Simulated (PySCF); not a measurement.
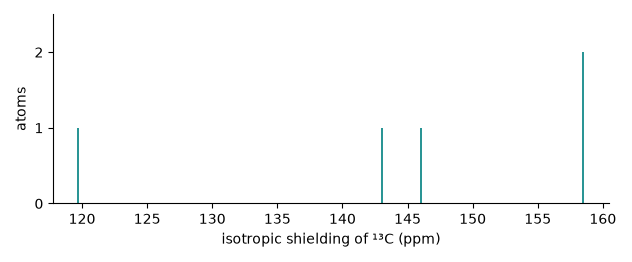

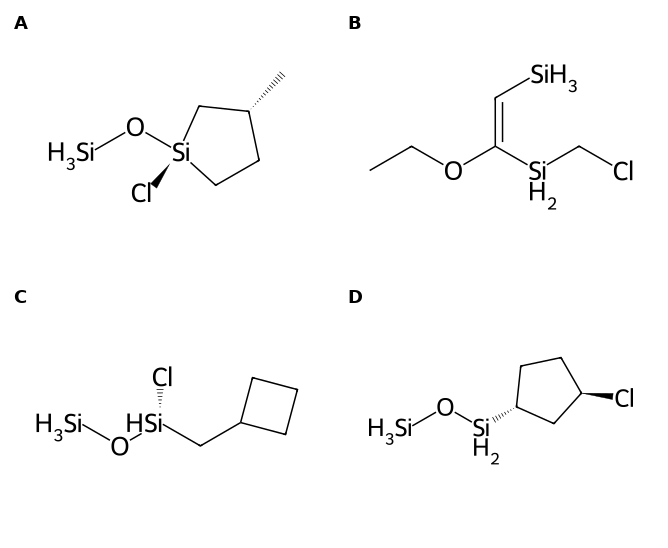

The sticks are computed shieldings of one of the molecules, for one fixed geometry (GFN2-xTB) with near-equal lines merged to their mean. Low shielding means a high chemical shift. Method: GIAO PBE0/pcSseg-1 NMR shielding, non-relativistic, gas phase (PySCF 2.14.0).

Which molecule gives this pattern?

D, `[SiH3]O[SiH2][C@@H]1CC[C@@H](Cl)C1`. Its 5 C atoms give lines at 119.7, 143.0, 146.1, 158.5 (2 atoms) ppm.

The geometry is semi-empirical. Around Si such bond lengths and angles can be off by a tenth of an ångström or more and by several degrees, and values that hang on the shape move with them.

Cost: 4 timed runs behind this (PBE0/pcSseg-1 NMR shielding; inputs of 22 atoms) took 1.8 to 1.9 min of wall time each, on one thread of Arm Neoverse N1. The hosts were shared with other jobs.
